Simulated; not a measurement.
The system is Ir/1 ML Fe on Ir(111), fcc site, 2 substrate layers.

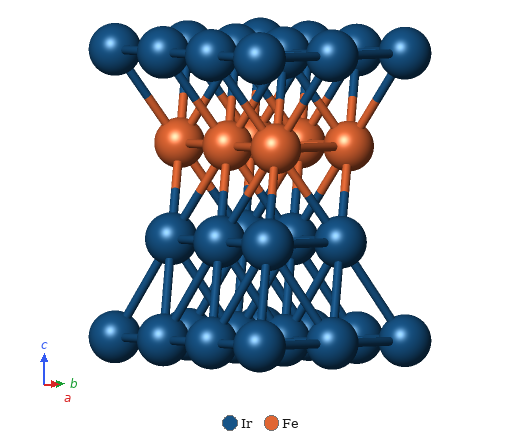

The structure (iridium blue, iron orange). 3×2×1 cells are drawn. Some periodic images of atoms are drawn too.

The cell holds 4 atoms: 3 Ir and 1 Fe. Cell: a = 2.709 Å, b = 2.709 Å, c = 20.402 Å, α = 90.0°, β = 90.0°, γ = 120.0°. pseudomorphic film on a typed substrate lattice, hard-sphere layer spacings, unrelaxed, 14 A of vacuum. Vacuum lies along c.

```xyz
4
Lattice="2.7091 0.0000 0.0000 -1.3545 2.3461 0.0000 0.0000 0.0000 20.4021" Properties=species:S:1:pos:R:3
Ir    0.0000    0.0000    7.0000
Ir    1.3545    0.7820    9.2120
Fe    0.0000    1.5641   11.3071
Ir    0.0000    0.0000   13.4021
```

Level of theory: LDA; plane-wave spin-polarised DFT, collinear, PAW, self-consistent single point; PAW set soft_1. Run with cutoff 420 eV, 18×18×1 k-mesh, Fermi-Dirac occupations, smearing width 0.05 eV, search for lower states off, initial order ferro +, supercell matrix ([1, 0, 0], [0, 1, 0], [0, 0, 1]), start orbitals atoms, PAW set soft 1, starting moments 0 0 2.8 0 μB. The run is spin-polarised. Functional: LDA. The program's own search for lower states was off in the run that this rests on.

Predict the site moment.

The site moments add up to 2.43 μB, near the cell's 2.46 μB; the rest lies between the atoms. Of the site moment by atom, the largest in size is 2.45 μB, on Fe3.

Site moment by atom:

| atom | site moment (μB) |
| --- | --- |
| Ir1 | -0.13 |
| Ir2 | -0.02 |
| Fe3 | 2.45 |
| Ir4 | 0.13 |

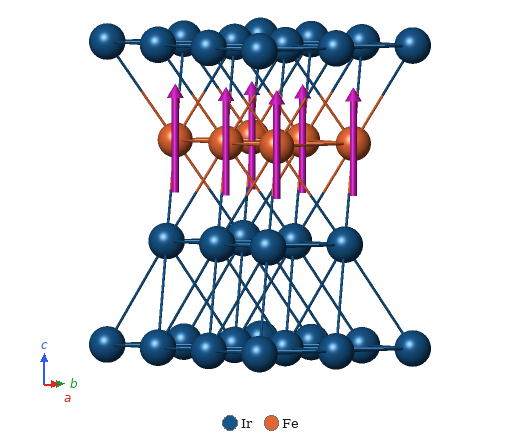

Site moment as arrows, the longest 2.45 μB. Up and down stand for the sign. Arrows give size and sign along the axis of quantisation, drawn up and down the page. 3×2×1 cells are drawn.

[Logs and program files are shortened in this print: banners, set-up blocks, solver, clock and traceback lines can be left out without a mark of their own.]

Run time: 23 s on 4 threads of Arm Neoverse V2, shared host (SCF, LDA, spin-polarised, FeIr3, 4 atoms, k-mesh 18×18×1, cutoff 420 eV).

[Logs are printed without paths, hosts, clocks, repeated set-up lines and the standing remarks that a program may print on its own settings, such as how far it seeks lower states.]

[Hosts, paths, dates, database ids (printed as entryN), source tags and the programs' standing remarks are cut or masked in the printed files.]

[Where a cell is said to come from a database of computed structures, the database is the Materials Project.]
